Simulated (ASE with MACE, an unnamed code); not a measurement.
# Adsorption of HfCl4 on Cu(111): energy and structure

How much energy does the adsorption of HfCl4 on Cu(111) release or cost, and how far does that hang on the level of theory?

Calculated with the unnamed code: Kohn-Sham DFT, PBE+D3(BJ), PAW (set soft_2), plane waves; cutoff 420 eV, fermi-dirac smearing of 0.1 eV (for the slabs). Every cell is relaxed with this functional, then solved at fixed geometry with r2SCAN+D4. Cutoffs: 420 eV for PBE+D3(BJ); 500 eV for r2SCAN+D4.

**The cells**

The cell holds 36 atoms: 36 Cu. Its edges and angles: a = 7.711 Å, b = 7.711 Å, c = 22.296 Å, α = 90.0°, β = 90.0°, γ = 60.0°. It derives from Cu (Cu(111)). The starting structure: Fcc Cu(111), 3 x 3 cells, four layers (lattice constants typed as starting values near PBE's), about 15 Å of vacuum, lower atoms held. Vacuum lies along c. 18 atoms are held.

- HfCl4 on Cu(111): one whole molecule of HfCl4 lowered over a top site, eased by MACE.

Molecules sit alone in boxes of 14 to 15 Å, at Γ at every level, with a smearing of 0.01 eV.

The input of the single point on the relaxed bare surface:

```yaml
crystal:
  lattice:
    - [7.711, 0.0, 0.0]
    - [3.8555, 6.67792, 0.0]
    - [0.0, 0.0, 22.296]
  atoms:
    - { symbol: Cu, position: [0.0, 0.0, 0.04485] }
    - { symbol: Cu, position: [0.33333, 0.0, 0.04485] }
    - { symbol: Cu, position: [0.66667, 0.0, 0.04485] }
    - { symbol: Cu, position: [0.0, 0.33333, 0.04485] }
    [... 30 atom lines left out ...]
    - { symbol: Cu, position: [0.33333, 0.66667, 0.32134] }
    - { symbol: Cu, position: [0.66667, 0.66667, 0.32134] }
kpoints:
  mp_grid: { grid: [3, 3, 1] }
hamiltonian:
  xc: pbe
  dispersion: d3bj
scf:
  occupations: { method: fermi_dirac, width: 0.1 }
output:
  forces: true
  populations: true
  dos:
    method: { smearing: { sigma: 0.08 } }
    de: 0.1
    projected:
      site_lists:
        Cu: [Cu]
        slab: [... 36 sites ...]
  eigenvalues: true
  write_density: true
  write_potential: true
  volumetric_format: npy
```

| cell | formula | k-mesh | relaxation steps | gain on relaxing (eV) | free energy, PBE+D3(BJ) (eV) | time of its runs on this page |
| --- | --- | --- | --- | --- | --- | --- |
| Cu(111) | Cu36 | 3×3×1 | 3 | 0.16 | -238513.740 | 17 s |
| HfCl4 on Cu(111) | HfCu36Cl4 | 3×3×1 | 14 | 0.67 | -258563.435 | 37 s |
| HfCl4 | HfCl4 | 1×1×1 | 4 | 0.05 | -20048.394 | 9.1 s |

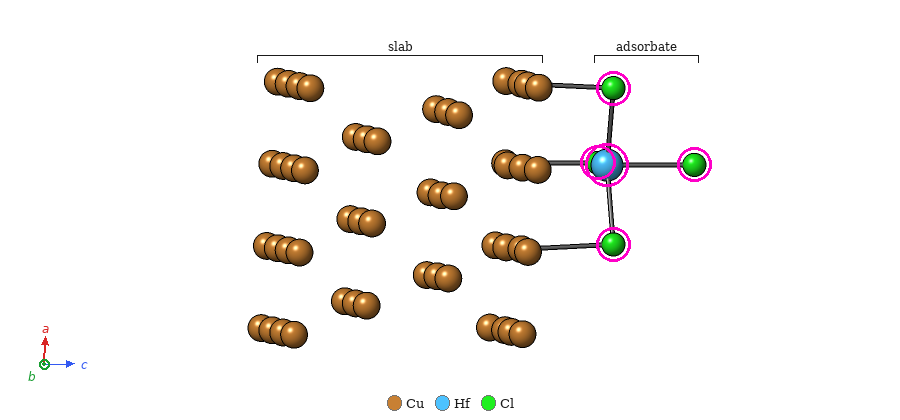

HfCl4 on Cu(111), relaxed; added atoms are ringed. Bonds to atoms that aren't drawn are left out. Some periodic images of atoms are drawn too.

**Reaction energies**

Products less reactants, from the free energies above and their like at the other levels, in eV; negative values release energy:

```
             change  PBE+D3(BJ)  r2SCAN+D4
adsorption of HfCl4       -1.30      -0.91
```

Worked for the first row at PBE+D3(BJ): (-258563.435) − (-238513.740) − (-20048.394) = -1.301 eV (from unrounded energies).

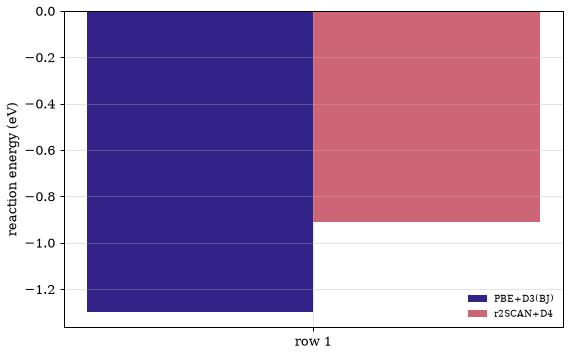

Reaction energies by row of the table and level of theory.

**What the relaxations did**

Bonds are pairs closer than 1.18 times the sum of covalent radii; a bond counts as made or broken only if it crosses from under that bound to over 1.3 times, or back. All concern the added atoms.

| cell | bonds to the surface at the end | nearest contact (Å) | made in DFT | broken in DFT | largest move (Å) |
| --- | --- | --- | --- | --- | --- |
| HfCl4 on Cu(111) | 3 Cl–Cu and 1 Cu–Hf | Cl–Cu 2.49 | 3 Cl–Cu and 1 Cu–Hf | none | 1.92 |

**Findings**

The change releases 1.30 eV at PBE+D3(BJ). The molecule stays whole and bonds to the surface (its most stretched bond, Cl–Hf, goes from 2.31 Å in the gas to 2.41 Å). At the same geometries the levels give -1.30 (PBE+D3(BJ)) to -0.91 eV (r2SCAN+D4).

Limits: These are static energies with no barriers, zero-point energy or heat. Where a gas molecule is taken up, its entropy is lost, which at room temperature and above is worth several tenths of an eV to over 1 eV a molecule and isn't counted. All slabs, the starting one too, were first eased by a machine-learned potential, and one starting arrangement a cell was relaxed; others may lie lower. Only one face is changed, and the cells carry no dipole correction. Levels with D3 or D4 differ in the size of their dispersion terms as well as in the functional. Pairwise D3 takes no account of screening in a metal. In some runs the program notes that positions were snapped to a detected symmetry, the atoms just miss a symmetry operation and the exchange-correlation potential is rough where the density is thin. Further notices: symmetry narrowed to a group.

Measured cost of this study's runs, whether or not they are used above, on shared hosts:

| program | run | level | formula | atoms | k-mesh | cutoff | hardware | wall time |
| --- | --- | --- | --- | --- | --- | --- | --- | --- |
| unnamed code | SCF | PBE+D3(BJ) | Cu | 36 | 3×3×1 | 420 eV | 1 × NVIDIA H100 80GB HBM3 with 6 threads of AMD EPYC 7R13 (Zen 3) | 2.6 s |
| unnamed code | relaxation of atoms | PBE+D3(BJ) | Cu | 36 | 3×3×1 | 420 eV | 1 × NVIDIA H100 80GB HBM3 with 6 threads of AMD EPYC 7R13 (Zen 3) | 5.7 s |
| unnamed code | SCF and DOS | PBE+D3(BJ) | Cu | 36 | 3×3×1 | 420 eV | 1 × NVIDIA H100 80GB HBM3 with 6 threads of AMD EPYC 7R13 (Zen 3) | 4.2 s |
| unnamed code | relaxation of atoms | PBE+D3(BJ) | HfCu36Cl4 | 41 | 3×3×1 | 420 eV | 1 × NVIDIA H100 80GB HBM3 with 6 threads of AMD EPYC 7R13 (Zen 3) | 26 s |
| unnamed code | SCF and DOS | PBE+D3(BJ) | HfCu36Cl4 | 41 | 3×3×1 | 420 eV | 1 × NVIDIA H100 80GB HBM3 with 6 threads of AMD EPYC 7R13 (Zen 3) | 5.1 s |
| unnamed code | relaxation of atoms | PBE+D3(BJ) | HfCl4 | 5 | 1×1×1 | 420 eV | 1 × NVIDIA H100 80GB HBM3 with 6 threads of AMD EPYC 7R13 (Zen 3) | 3.4 s |
| unnamed code | SCF and DOS | PBE+D3(BJ) | HfCl4 | 5 | 1×1×1 | 420 eV | 1 × NVIDIA H100 80GB HBM3 with 6 threads of AMD EPYC 7R13 (Zen 3) | 2 s |
| unnamed code | SCF | r2SCAN+D4 | Cu | 36 | 3×3×1 | 500 eV | 1 × NVIDIA H100 80GB HBM3 with 6 threads of AMD EPYC 7R13 (Zen 3) | 4.2 s |
| unnamed code | SCF | r2SCAN+D4 | HfCu36Cl4 | 41 | 3×3×1 | 500 eV | 1 × NVIDIA H100 80GB HBM3 with 6 threads of AMD EPYC 7R13 (Zen 3) | 6.6 s |
| unnamed code | SCF | r2SCAN+D4 | HfCl4 | 5 | 1×1×1 | 500 eV | 1 × NVIDIA H100 80GB HBM3 with 6 threads of AMD EPYC 7R13 (Zen 3) | 3.8 s |

[Logs are printed without paths, hosts, clocks, repeated set-up lines and the standing remarks that a program may print on its own settings, such as how far it seeks lower states.]

[Hosts, paths, dates, database ids (printed as entryN), source tags and the programs' standing remarks are cut or masked in the printed files.]
